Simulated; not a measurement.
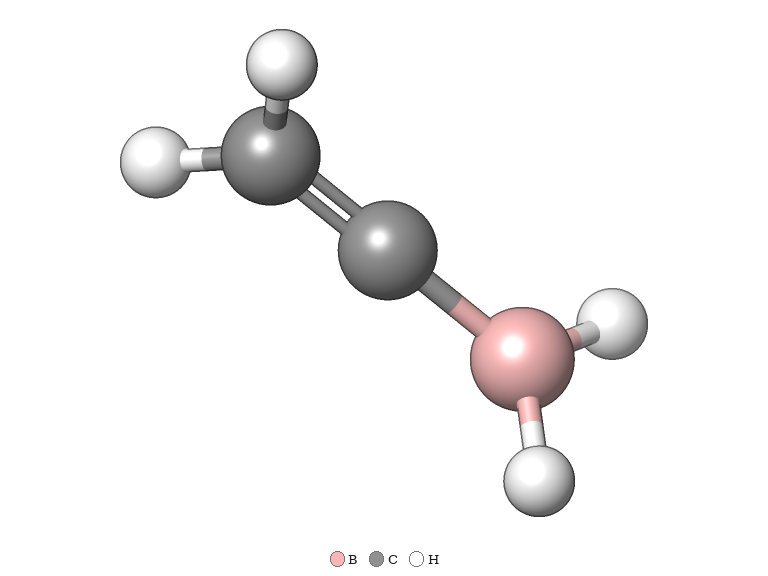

A ball-and-stick model of a molecule. Multiple sticks mark multiple bonds (one Kekulé form).

The species is neutral and a spin doublet. The computed structure is the end point of a PBE0-D4/def2-TZVP optimisation. No frequency run is at hand to confirm it as a minimum.

Description:

It has 7 atoms: 2 carbon, 4 hydrogen and 1 boron (C2H4B). Its SMILES string is `B[C]=C`. It has no ring. Among its groups: B–H bond. It is an open-shell species. Coordination: 1 B trigonal planar; 1 C linear; 1 C trigonal planar.

More results for the same structure follow; atom numbers are the same in all pictures, views and colours differ.

### Electronic properties

No frequency run is at hand to confirm it as a minimum. Level of theory: UKS PBE0-D4/def2-TZVPP.

**Give the HOMO energy (Kohn–Sham orbital) at this level.**

−7.36 eV.

**Estimate the dispersion correction.**

−6.5 kJ/mol.

**What is the ⟨S²⟩ of the determinant?**

0.756.

### Charges

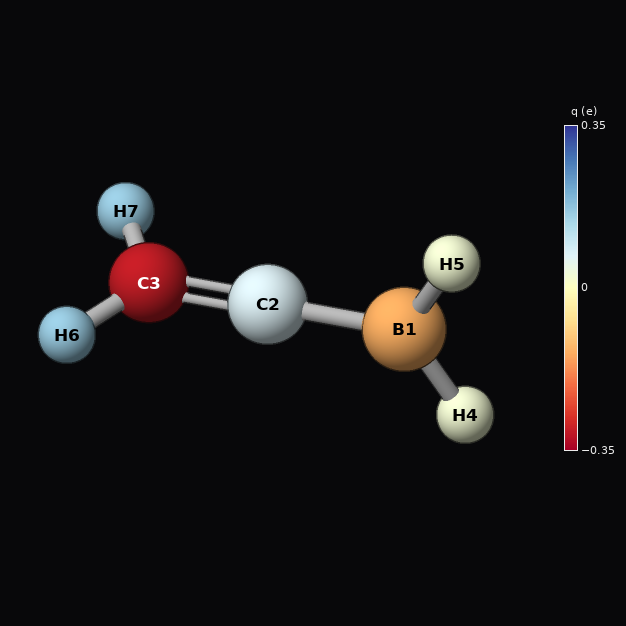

Atoms are coloured by their Mulliken charges. No frequency run is at hand to confirm it as a minimum. Method: UKS PBE0-D4/def2-TZVP.

**Which atom carries the highest charge (most positive or least negative)?**

H6, H7 (0.16 e).

**And the lowest?**

C3 (−0.30 e).

List the Mulliken charges.

```
atom  value (e)
  B1      −0.14
  C2       0.07
  C3      −0.30
  H4       0.03
  H5       0.03
  H6       0.16
  H7       0.16
```

### Dipole moment

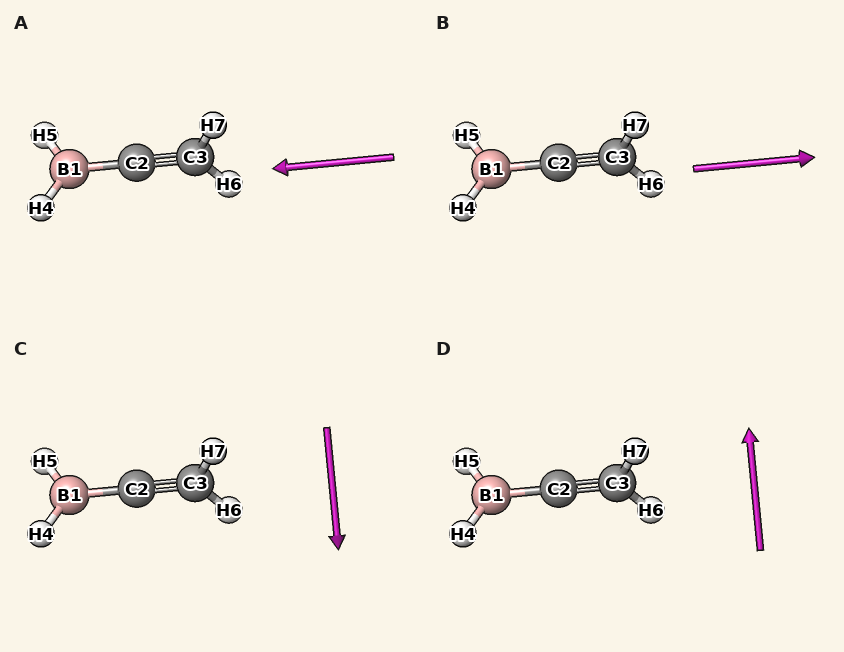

The same molecule four times, each with an arrow. No frequency run is at hand to confirm it as a minimum. Method: UKS PBE0-D4/def2-TZVP.

**Which arrow points along the dipole moment, from the negative to the positive end?**

B. The dipole moment is 1.47 D; it points from the side of H4, H5 to the side of H6, H7 (the outermost atoms at the two ends).

Mulliken values depend strongly on the basis set and can even reverse the polarity of a bond.

Wall-clock times with 7 atoms in the input: PBE0-D4/def2-TZVPP, 2.3 s; PBE0-D4/def2-TZVP relaxation, 31 s. They ran on 2 threads of Arm Neoverse V1. Launch command: `dft run in.yaml --threads 2 --pin off --events-out ev --progress --plain --max-ram 4352MiB`. The times give a sense of scale, and aren't a controlled comparison. The hosts were shared, and the program was a development build.
